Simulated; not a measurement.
# States layer by layer in 1T-SbSI bilayer

The density of states of 1T-SbSI bilayer, projected onto the atoms of each layer (PBE-D3(BJ), 12 × 12 k-points in the plane). Symbols along the top name the layers, the dashed line is the valence edge. The brightest or darkest 1 % of values share one colour.

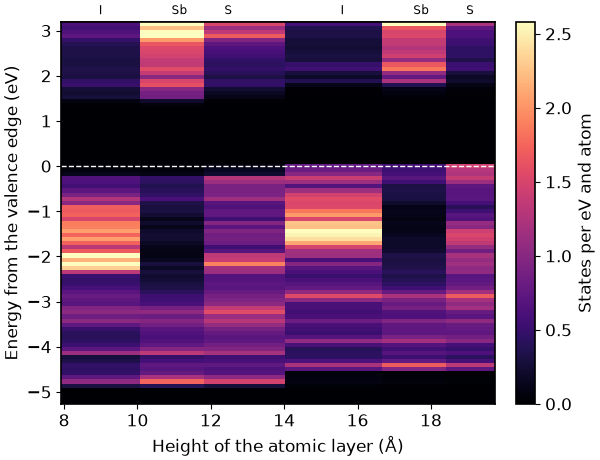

On this mesh of k-points the gap is 1.32 eV, and no layer has states in it. In the top 1 eV of the valence band the I layer at 15.6 Å has the most states per atom (1.24 per eV), in the lowest 1 eV of the conduction band the Sb layer at 11.1 Å (1.04). Only some of the empty bands were computed, so the map stops below the last of them and may lack states near its top. Spin–orbit coupling is left out. Whether such a sheet can be made isn't tested here.

Measured cost: 30 s on 4 threads of Intel Xeon Platinum 8259CL at 2.50GHz (Skylake/Cascade Lake), shared host (SCF, bands and DOS, PBE-D3(BJ), SbSI, 6 atoms, k-mesh 12×12×1, cutoff 420 eV).
